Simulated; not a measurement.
# Electronic density of states of amorphous 59SiO₂-29PbO-12Li₂O (mol %)

Amorphous 59SiO₂-29PbO-12Li₂O (mol %). The cell has 133 atoms. It was melted and quenched with a classical force field, with Sr in place of Pb, then relaxed with the functional used here. A PBEsol calculation by the program (a plane-wave cutoff of 420 eV and the Γ point alone). The curves show what each element contributes.

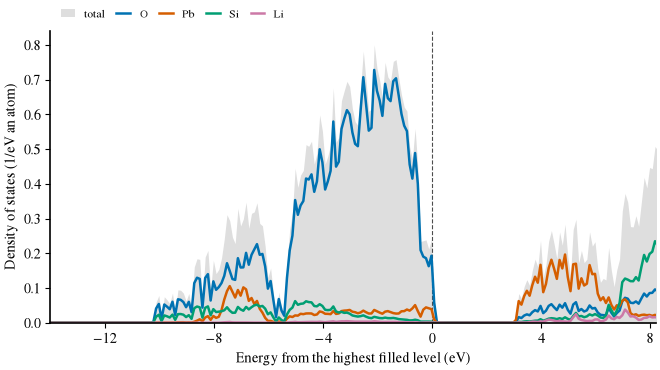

Filled and empty levels are 3.2 eV apart. Only the Γ point was run; other k-points may narrow this a little. The uppermost 1.5 eV of filled states are mostly O p (about 90 %). In the first eV above the gap, Pb p has the largest share (about 70 %). The coloured curves come from projections on atomic orbitals, which miss part of the empty states. Gaps from PBEsol are as a rule too small. Spin–orbit coupling is left out. Another cell of the same composition would give somewhat different levels, above all at the edges of the gap, where single levels can stand apart from the rest.

Measured cost: 65 s on 4 threads of Arm Neoverse V1, shared host (SCF and DOS, PBEsol, Li12Si29Pb14O78, 133 atoms, k-mesh 1×1×1, cutoff 420 eV).
